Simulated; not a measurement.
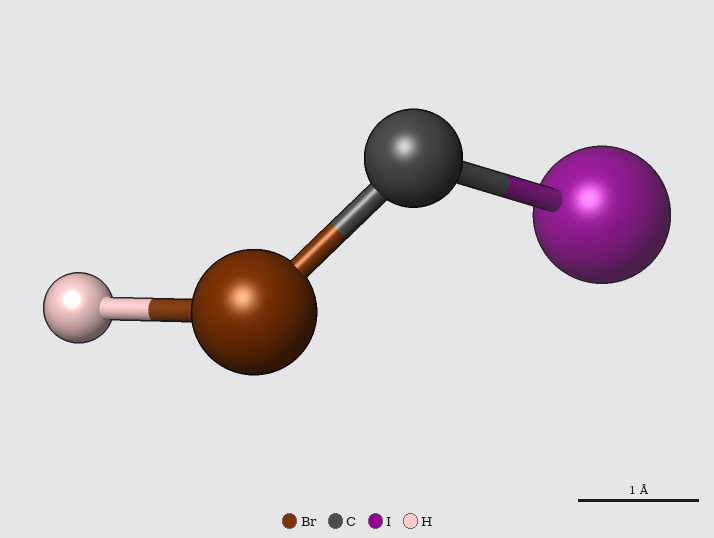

(Drawn from a calculation with the program.)

A ball-and-stick model of a molecule. Every bond is drawn as one stick, whatever its order.

The species has charge −1 and is a spin singlet.

Q: Count the atoms of each element.

A: CHBrI(-), 4 atoms: 1 carbon, 1 hydrogen, 1 bromine and 1 iodine.

Q: Give the symmetry (Schoenflies symbol).

A: C1.

Q: How many sets of symmetry-equivalent atoms are there?

A: 4: 1 Br, 1 C, 1 I, 1 H.

Q: Count the bonded pairs by element.

A: 1 C–Br, 1 C–I, 1 Br–H. Sticks follow a distance rule.

The PBE0-D4/def2-TZVPD run behind this (4 atoms in its input) took 48 s of wall time on 2 threads of Arm Neoverse V1. The host was shared with other jobs. The program was a development build.
